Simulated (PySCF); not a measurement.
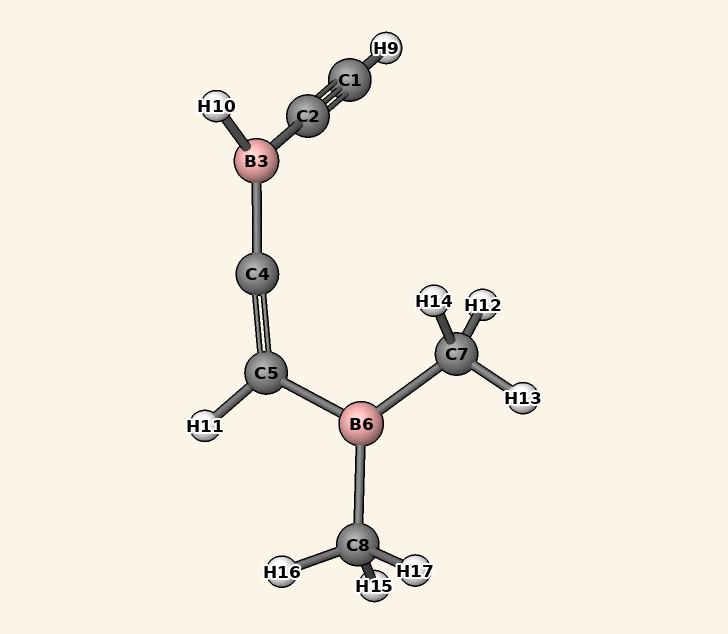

The questions are on Mulliken spin populations. The species is neutral and a spin doublet. Computed geometry: GFN2-xTB optimisation. No frequency run is at hand to confirm it as a minimum. Method: UKS B3LYP, pcH-1 on B C H, non-relativistic (PySCF 2.14.0).

Q: Which atom carries the largest spin population?

A: C4 (0.68 e).

Q: Which atom has the lowest spin population?

A: C5 (−0.10 e); a negative value comes from spin polarisation.

List the Mulliken spin populations.

| atom | value (e) |
| --- | --- |
| C1 | 0.18 |
| C2 | −0.09 |
| B3 | 0.23 |
| C4 | 0.68 |
| C5 | −0.10 |
| B6 | 0.05 |
| C7 | 0.00 |
| C8 | 0.00 |
| H9 | −0.01 |
| H10 | −0.02 |
| H11 | 0.06 |
| H12 | 0.00 |
| H13 | 0.00 |
| H14 | 0.00 |
| H15 | 0.00 |
| H16 | 0.00 |
| H17 | 0.00 |

Mulliken values depend strongly on the basis set. The geometry is semi-empirical. Around B such bond lengths and angles can be off by a tenth of an ångström or more and by several degrees, and values that hang on the shape move with them.

The PySCF run behind this (17 atoms in its input) took 53 s (wall time) on one thread of Intel Xeon 6975P-C, with a peak memory of 0.96 GiB. The host was shared, so the time is rough.
